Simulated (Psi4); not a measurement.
# C3H5Cl (allyl chloride): wB97X/def2-SVP

Aim: the vertical singlet–triplet gap of C3H5Cl (allyl chloride) at wB97X/def2-SVP, from 2 runs. 

The calculation is run with Psi4 1.11.

## Step 1: The system as given

C3H5Cl: 9 atoms, total charge 0, spin state singlet. SMILES: `C=CCCl`. Geometry: relaxed at PBE0-D4/def2-TZVP. This is one conformer, not always the lowest.

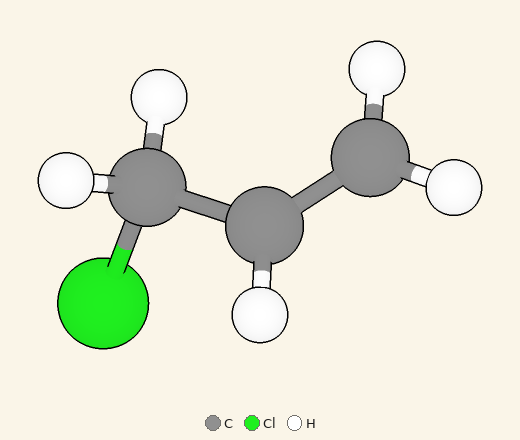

Viewed from a chosen angle; carbon grey, chlorine green, hydrogen white.

## Step 2: The energy at wB97X/def2-SVP

Input file job.json:

```json
{
 "schema_name": "qcschema_input",
 "schema_version": 1,
 "molecule": {
  "schema_name": "qcschema_molecule",
  "schema_version": 2,
  "symbols": ["C", "C", "C", "Cl", "H", "H", "H", "H", "H"],
  "geometry": [-0.55813061, 2.4853489, -0.84603039, 0.69959551, 0.32367229, -0.73366727, 0.15153714, -1.68470974, 1.14226385, -0.74226552, -4.57289156, -0.39544409, -0.08360148, 3.9288162, -2.21816053, -2.1086131, 2.88867315, 0.43492047, 2.23067051, -0.05894056, -2.04715921, -1.39903984, -1.16027294, 2.38959648, 1.8098663, -2.14969575, 2.27371847],
  "molecular_charge": 0,
  "molecular_multiplicity": 1,
  "fix_symmetry": "c1"
 },
 "driver": "energy",
 "model": {
  "method": "wb97x",
  "basis": "def2-SVP"
 },
 "keywords": {
  "puream": true,
  "e_convergence": 1e-09,
  "d_convergence": 1e-08,
  "scf_type": "pk",
  "dft_radial_points": 99,
  "dft_spherical_points": 590,
  "scf_properties": ["MULLIKEN_CHARGES", "LOWDIN_CHARGES", "DIPOLE"]
 }
}
```

Started as:

```console
psi4 --qcschema job.json -n 1 --memory 2200MB
```

stdout, shortened:

```text
[...]
  Running in c1 symmetry.
[...]
  Nuclear repulsion =  144.034804920934647
[...]
  Multiplicity = 1
[...]
  Nalpha       = 20
  Nbeta        = 20
[...]
    Number of basis functions: 85
[...]
   @RKS iter   1:  -577.13421415140033   -4.43962e-01   4.86712e-03 DIIS/ADIIS
[...]
   @RKS iter  12:  -577.23576412865373   -1.13687e-12   3.37112e-09 DIIS
[...]
    Orbital Energies [Eh]
    ---------------------
    Doubly Occupied:
       1A   -101.452967     2A    -10.330697     3A    -10.288104
       4A    -10.280886     5A     -9.526417     6A     -7.295192
       7A     -7.284222     8A     -7.283980     9A     -0.987825
      10A     -0.904954    11A     -0.791730    12A     -0.688036
      13A     -0.605440    14A     -0.564977    15A     -0.542914
      16A     -0.503239    17A     -0.475620    18A     -0.400510
      19A     -0.391686    20A     -0.374901
[...]
  @RKS Final Energy:  -577.23576412865373
   => Energetics <=
    Nuclear Repulsion Energy =            144.0348049209346470
    One-Electron Energy =               -1077.7349395713965805
    Two-Electron Energy =                 390.4026234964432547
    DFT Exchange-Correlation Energy =     -33.9382529746350912
    Empirical Dispersion Energy =           0.0000000000000000
    VV10 Nonlocal Energy =                  0.0000000000000000
    Total Energy =                       -577.2357641286537273
[...]
 Multipole Moments:
 ------------------------------------------------------------------------------------
     Multipole            Electronic (a.u.)      Nuclear  (a.u.)        Total (a.u.)
 ------------------------------------------------------------------------------------
 L = 1.  Multiply by 2.5417464519 to convert [e a0] to [Debye]
 Dipole X            :         -0.9579108            1.1598562            0.2019454
 Dipole Y            :         -7.0241947            7.6797477            0.6555530
 Dipole Z            :         -0.7739280            1.0837024            0.3097744
 Magnitude           :                                                    0.7526566
[...]
  Mulliken Charges: (a.u.)
   Center  Symbol    Alpha    Beta     Spin     Total
       1     C     3.02552  3.02552  0.00000 -0.05104
       2     C     3.04352  3.04352  0.00000 -0.08703
       3     C     2.97366  2.97366  0.00000  0.05268
       4    CL     8.59438  8.59438  0.00000 -0.18876
       5     H     0.47480  0.47480  0.00000  0.05041
       6     H     0.48080  0.48080  0.00000  0.03839
       7     H     0.47992  0.47992  0.00000  0.04017
       8     H     0.46741  0.46741  0.00000  0.06518
       9     H     0.45999  0.45999  0.00000  0.08002
   Total alpha = 20.00000, Total beta = 20.00000, Total charge = -0.00000
[...]
```

The result, in JSON:

```text
{
 "driver": "energy",
 "model": {
  "method": "wb97x",
  "basis": "def2-SVP"
 },
 "success": true,
 "return_result": -577.2357641286537,
 "properties": {
  "calcinfo_nbasis": 85,
  "calcinfo_nmo": 85,
  "calcinfo_nalpha": 20,
  "calcinfo_nbeta": 20,
  "calcinfo_natom": 9,
  "nuclear_repulsion_energy": 144.03480492093465,
  "return_energy": -577.2357641286537,
  "scf_one_electron_energy": -1077.7349395713966,
  "scf_two_electron_energy": 390.40262349644325,
  "scf_xc_energy": -33.93825297463509,
  "scf_dipole_moment": [0.20194544714591267, 0.6555530471852222, 0.3097744309201601],
  "scf_total_energy": -577.2357641286537,
  "scf_iterations": 12
 }
}
```

Wall time 12 s (1 thread of AMD EPYC 9R45 (Zen 5), shared host); peak memory 1.4 GiB.

## Step 3: The triplet: energy and gradient at U-wB97X/def2-SVP

Input file c3h5cl.xyz:

```xyz
9
C3H5Cl
C     -0.295350     1.315190    -0.447700
C      0.370210     0.171280    -0.388240
C      0.080190    -0.891510     0.604460
Cl    -0.392790    -2.419870    -0.209260
H     -0.044240     2.079040    -1.173800
H     -1.115830     1.528620     0.230150
H      1.180420    -0.031190    -1.083310
H     -0.740340    -0.613990     1.264520
H      0.957740    -1.137570     1.203200
```

Input file c3h5cl.py:

```python
import psi4

psi4.set_memory(2200000000)
psi4.set_num_threads(1)
psi4.set_output_file('c3h5cl.out', False)

with open('c3h5cl.xyz') as f:
    atoms = ''.join(f.readlines()[2:])
mol = psi4.geometry('0 3\n' + atoms + 'symmetry c1')

psi4.set_options({
    'basis': 'def2-SVP',
    'reference': 'uks',
    'puream': True,
    'e_convergence': 1e-09,
    'd_convergence': 1e-08,
    'scf_type': 'pk',
    'dft_radial_points': 99,
    'dft_spherical_points': 590,
    'maxiter': 100,
})

E = psi4.gradient('wb97x', molecule=mol)
print('gradient / Eh bohr^-1')
print(E.np.round(6))
```

Started as:

```console
python c3h5cl.py
```

c3h5cl.out, shortened:

```text
[...]
  Running in c1 symmetry.
[...]
  Nuclear repulsion =  144.034804861349699
[...]
  Multiplicity = 3
[...]
  Nalpha       = 21
  Nbeta        = 19
[...]
    Number of basis functions: 85
[...]
   @UKS iter   1:  -576.65202956486019    3.82224e-02   8.29954e-03 ADIIS/DIIS
[...]
   @UKS iter  18:  -577.07192498396523   -1.59162e-12   4.97159e-09 DIIS
[...]
   @S^2 Observed:                2.008122672E+00
[...]
  @UKS Final Energy:  -577.07192498396523
   => Energetics <=
    Nuclear Repulsion Energy =            144.0348048613496985
    One-Electron Energy =               -1077.5527370985296329
    Two-Electron Energy =                 390.4257766335538236
    DFT Exchange-Correlation Energy =     -33.9797693803390572
    Empirical Dispersion Energy =           0.0000000000000000
    VV10 Nonlocal Energy =                  0.0000000000000000
    Total Energy =                       -577.0719249839651184
[...]
 Multipole Moments:
 ------------------------------------------------------------------------------------
     Multipole            Electronic (a.u.)      Nuclear  (a.u.)        Total (a.u.)
 ------------------------------------------------------------------------------------
 L = 1.  Multiply by 2.5417464519 to convert [e a0] to [Debye]
 Dipole X            :         -0.9380685            1.1598562            0.2217877
 Dipole Y            :         -6.9854866            7.6797477            0.6942611
 Dipole Z            :         -0.7953975            1.0837024            0.2883049
 Magnitude           :                                                    0.7837780
[...]
  -Total Gradient:
     Atom            X                  Y                   Z
    ------   -----------------  -----------------  -----------------
       1        0.104046180146    -0.176594408292     0.010816666872
       2       -0.102404678667     0.183462394235    -0.021352245005
       3       -0.006367781532    -0.015438957659     0.012678916980
       4        0.004180831865     0.011738474009     0.004305051649
       5        0.000454604036    -0.005316020949     0.002924025507
       6        0.004814627207    -0.002902434320    -0.002105840963
       7       -0.003921523910     0.003072951239     0.002882464857
       8        0.004473281276    -0.001945101738    -0.004996382072
       9       -0.005260298303     0.003892129863    -0.005160930075
[...]
```

On the terminal:

```text
gradient / Eh bohr^-1
[[ 0.104046 -0.176594  0.010817]
 [-0.102405  0.183462 -0.021352]
 [-0.006368 -0.015439  0.012679]
 [ 0.004181  0.011738  0.004305]
 [ 0.000455 -0.005316  0.002924]
 [ 0.004815 -0.002902 -0.002106]
 [-0.003922  0.003073  0.002882]
 [ 0.004473 -0.001945 -0.004996]
 [-0.00526   0.003892 -0.005161]]
```

It took 29 s on 1 thread of AMD EPYC 9R45 (Zen 5), shared host; peak memory 1.4 GiB.

## Step 4: Outcome

At wB97X/def2-SVP:

| quantity | value |
| --- | --- |
| singlet: total energy | -577.23576 Eh |
| singlet: dipole moment | 1.91 D |
| singlet: HOMO energy | -10.20 eV |
| singlet: LUMO energy | 2.12 eV |
| singlet: HOMO–LUMO gap | 12.32 eV |
| triplet: total energy | -577.07192 Eh |
| triplet: dipole moment | 1.99 D |
| triplet: HOMO energy (highest over α and β) | -5.78 eV |
| triplet: LUMO energy (lowest over α and β) | -2.27 eV |
| triplet: ⟨S²⟩ | 2.008 |
| triplet: largest force on an atom | 10.860 eV/Å |
| vertical energy of the triplet above the singlet | 4.458 eV |

**Reading.** At this shape the triplet lies 4.46 eV (103 kcal/mol) above the singlet.
